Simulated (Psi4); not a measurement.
# HF/STO-3G run of CH2N2 (methanediimine)

What is the vertical singlet–triplet gap of CH2N2 (methanediimine) at HF/STO-3G? 

The calculation is run with Psi4 1.11.

### 1 Starting point

The species is CH2N2 (5 atoms), meant as a singlet with charge 0. As SMILES, `N=C=N`. The shape is that of a PBE0-D4/def2-TZVP optimisation.

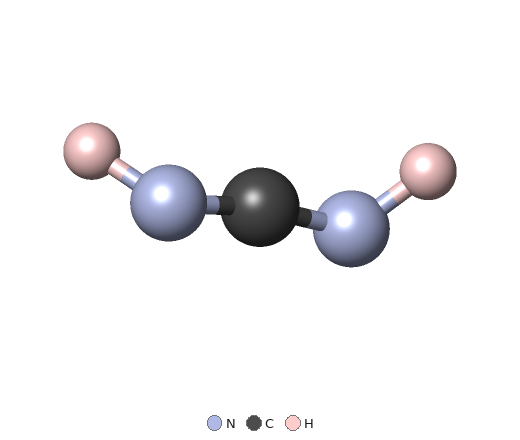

Viewed from a chosen angle; nitrogen light blue, carbon dark grey, hydrogen pink.

### 2 Energy and forces at HF/STO-3G

The input, ch2n2.xyz:

```xyz
5
CH2N2
N     -1.223010    -0.197100    -0.034990
C     -0.008090    -0.139620    -0.075660
N      1.197320    -0.245880    -0.204970
H     -1.767940     0.622550    -0.262140
H      1.801730    -0.039940     0.577760
```

The input, calc.py:

```python
import psi4

psi4.set_memory(2200000000)
psi4.set_num_threads(1)
psi4.set_output_file('psi4.out', False)

with open('ch2n2.xyz') as f:
    atoms = ''.join(f.readlines()[2:])
geom = psi4.geometry('0 1\n' + atoms + 'symmetry c1\nno_reorient\nno_com')

psi4.set_options({
    'basis': 'STO-3G',
    'puream': True,
    'e_convergence': 1e-09,
    'd_convergence': 1e-08,
    'scf_type': 'pk',
})

energy_value, wavefunction = psi4.gradient('hf', molecule=geom, return_wfn=True)
psi4.oeprop(wavefunction, 'LOWDIN_CHARGES', 'WIBERG_LOWDIN_INDICES', 'DIPOLE')
print('gradient / Eh bohr^-1')
print(energy_value.np.round(6))
print(f'energy = {wavefunction.energy():.10f} Eh')
```

The run is started by

```console
$ python calc.py
```

psi4.out:

```text
[...]
  Running in c1 symmetry.
[...]
  Nuclear repulsion =   60.379960303227129
[...]
  Multiplicity = 1
[...]
  Nalpha       = 11
  Nbeta        = 11
[...]
    Number of basis functions: 17
[...]
   @RHF iter   1:  -145.87111741012214   -1.50418e+00   2.04216e-02 ADIIS/DIIS
[...]
   @RHF iter  12:  -145.94268545239117   -5.11591e-13   3.74335e-09 DIIS
[...]
    Orbital Energies [Eh]
    ---------------------
    Doubly Occupied:
       1A    -15.347254     2A    -15.347222     3A    -11.170867
       4A     -1.230405     5A     -1.139263     6A     -0.734854
       7A     -0.666135     8A     -0.529500     9A     -0.516476
      10A     -0.332028    11A     -0.329977
[...]
  @RHF Final Energy:  -145.94268545239117
   => Energetics <=
    Nuclear Repulsion Energy =             60.3799603032271293
    One-Electron Energy =                -317.9573322158797737
    Two-Electron Energy =                 111.6346864602614772
    Total Energy =                       -145.9426854523911743
[...]
  -Total Gradient:
     Atom            X                  Y                   Z
    ------   -----------------  -----------------  -----------------
       1        0.025202347903     0.032919808674    -0.008847854261
       2       -0.000874456091    -0.015170085005    -0.008209477761
       3       -0.022549772671     0.012721105161     0.033556498905
       4        0.009859009914    -0.024402608877     0.007518846187
       5       -0.011637129056    -0.006068219953    -0.024018013069
[...]
 Multipole Moments:
 ------------------------------------------------------------------------------------
     Multipole            Electronic (a.u.)      Nuclear  (a.u.)        Total (a.u.)
 ------------------------------------------------------------------------------------
 L = 1.  Multiply by 2.5417464519 to convert [e a0] to [Debye]
 Dipole X            :          0.4116103           -0.3677029            0.0439073
 Dipole Y            :          7.1005828           -6.3418642            0.7587186
 Dipole Z            :          3.8465626           -3.4356355            0.4109271
 Magnitude           :                                                    0.8639693
[...]
```

On the terminal:

```text
gradient / Eh bohr^-1
[[ 0.025202  0.03292  -0.008848]
 [-0.000874 -0.01517  -0.008209]
 [-0.02255   0.012721  0.033556]
 [ 0.009859 -0.024403  0.007519]
 [-0.011637 -0.006068 -0.024018]]
energy = -145.9426854524 Eh
```

Run time: 1.2 s. Hardware: 1 thread of Intel Xeon 6975P-C (Granite Rapids), shared host; peak memory 0.18 GiB.

### 3 The triplet: the energy at UHF/STO-3G

The input, ch2n2.py:

```python
import psi4

psi4.set_memory(2200000000)
psi4.set_num_threads(1)
psi4.core.set_output_file('psi4.out', False)

mol = psi4.geometry("""
0 3
N     -1.223010    -0.197100    -0.034990
C     -0.008090    -0.139620    -0.075660
N      1.197320    -0.245880    -0.204970
H     -1.767940     0.622550    -0.262140
H      1.801730    -0.039940     0.577760
units angstrom
symmetry c1
no_reorient
no_com
""")

psi4.set_options({
    'basis': 'STO-3G',
    'reference': 'uhf',
    'puream': True,
    'e_convergence': 1e-09,
    'd_convergence': 1e-08,
    'scf_type': 'pk',
    'maxiter': 100,
})

e = psi4.energy('hf')
print(f'hf energy: {e:.10f} Eh')
```

The run is started by

```console
$ python ch2n2.py
```

psi4.out:

```text
[...]
  Running in c1 symmetry.
[...]
  Nuclear repulsion =   60.379960303227129
[...]
  Multiplicity = 3
[...]
  Nalpha       = 12
  Nbeta        = 10
[...]
    Number of basis functions: 17
[...]
   @UHF iter   1:  -145.71617858639743   -1.34925e+00   1.13848e-02 ADIIS/DIIS
[...]
   @UHF iter  30:  -145.75730431412418   -1.73372e-12   6.53747e-09 DIIS
[...]
   @S^2 Observed:                2.002537184E+00
[...]
    Orbital Energies [Eh]
    ---------------------
    Alpha Occupied:
       1A    -15.385265     2A    -15.385208     3A    -11.029173
       4A     -1.239230     5A     -1.162560     6A     -0.758230
       7A     -0.671473     8A     -0.618507     9A     -0.516250
      10A     -0.492744    11A     -0.387311    12A     -0.118513
    Alpha Virtual:
      13A      0.343413    14A      0.571252    15A      0.679573
      16A      0.773581    17A      1.404092
    Beta Occupied:
[...]
  @UHF Final Energy:  -145.75730431412418
   => Energetics <=
    Nuclear Repulsion Energy =             60.3799603032271293
    One-Electron Energy =                -318.0164533794094837
    Two-Electron Energy =                 111.8791887620581917
    Total Energy =                       -145.7573043141241840
  UHF NO Occupations:
  HONO-2 :   10  A 1.9994785
  HONO-1 :   11  A 1.0000000
[...]
 Multipole Moments:
 ------------------------------------------------------------------------------------
     Multipole            Electronic (a.u.)      Nuclear  (a.u.)        Total (a.u.)
 ------------------------------------------------------------------------------------
 L = 1.  Multiply by 2.5417464519 to convert [e a0] to [Debye]
 Dipole X            :          0.3887973           -0.3677029            0.0210944
 Dipole Y            :          6.7162364           -6.3418642            0.3743723
 Dipole Z            :          3.6384280           -3.4356355            0.2027925
 Magnitude           :                                                    0.4262914
[...]
```

The script printed:

```text
hf energy: -145.7573043141 Eh
```

It took 1.1 s on 1 thread of Intel Xeon 6975P-C (Granite Rapids), shared host; peak memory 0.18 GiB.

### 4 What came out

At HF/STO-3G:

| quantity | value |
| --- | --- |
| singlet: total energy | -145.94269 Eh |
| singlet: dipole moment | 2.20 D |
| singlet: HOMO energy | -8.98 eV |
| singlet: LUMO energy | 8.50 eV |
| singlet: HOMO–LUMO gap | 17.48 eV |
| singlet: largest force on an atom | 2.180 eV/Å |
| triplet: total energy | -145.75730 Eh |
| triplet: dipole moment | 1.08 D |
| triplet: HOMO energy (highest over α and β) | -3.22 eV |
| triplet: LUMO energy (lowest over α and β) | 3.91 eV |
| triplet: ⟨S²⟩ | 2.003 |
| vertical energy of the triplet above the singlet | 5.044 eV |

In words: At this shape the triplet lies 5.04 eV (116 kcal/mol) above the singlet. The largest force (singlet) is 2.18 eV/Å: the shape isn't a stationary point for this species at this level. In a minimal basis such a difference can be off by several eV, whatever the method.
